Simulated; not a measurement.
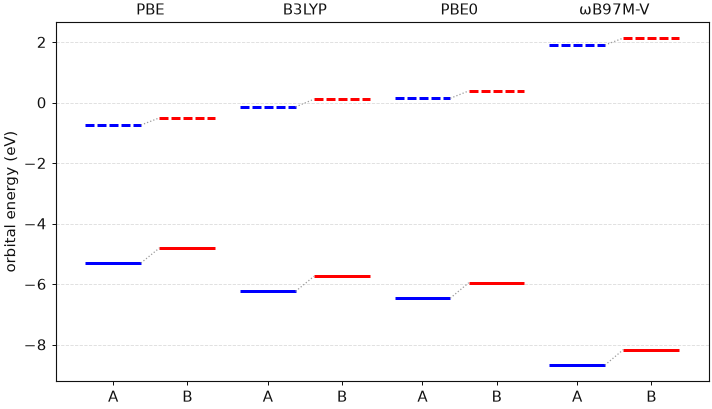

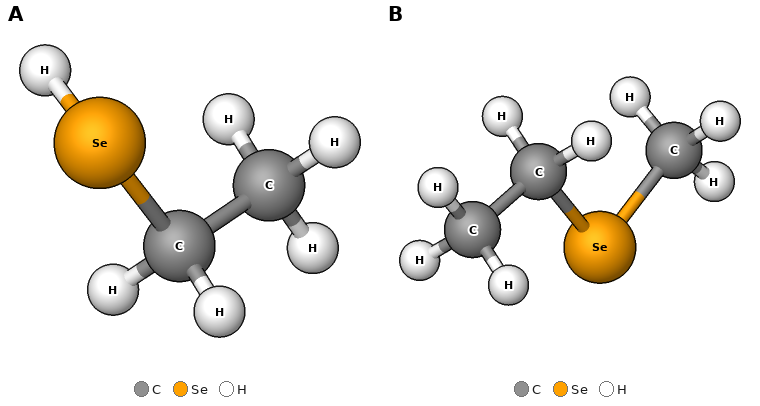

One change: A, C₂H₆Se (SMILES CC[SeH]), becomes B, C₃H₈Se (SMILES CC[Se]C). H on Se is replaced by CH₃. HOMO (solid) and LUMO (dashed) computed in def2-TZVPP at PBE0-D4/def2-TZVP geometries, both minima by their frequencies, gas phase. Empty levels above zero depend strongly on the basis.

What does the change do to HOMO and LUMO?

Answer. PBE: the HOMO rises by 0.50 eV, the LUMO rises by 0.24 eV, and the separation goes from 4.56 to 4.30 eV. B3LYP: the HOMO rises by 0.50 eV, the LUMO rises by 0.26 eV, and the separation goes from 6.10 to 5.85 eV. PBE0: the HOMO rises by 0.51 eV, the LUMO rises by 0.25 eV, and the separation goes from 6.61 to 6.34 eV. ωB97M-V: the HOMO rises by 0.52 eV, the LUMO rises by 0.23 eV, and the separation goes from 10.58 to 10.30 eV.

Do the functionals agree on the effect?

Answer. They agree on the direction for both levels; the HOMO shift lies between 0.50 and 0.52 eV and the LUMO shift between 0.23 and 0.26 eV, while the separations themselves differ by up to 6.0 eV between functionals.

Known limits of this run: one conformer of each flexible molecule.
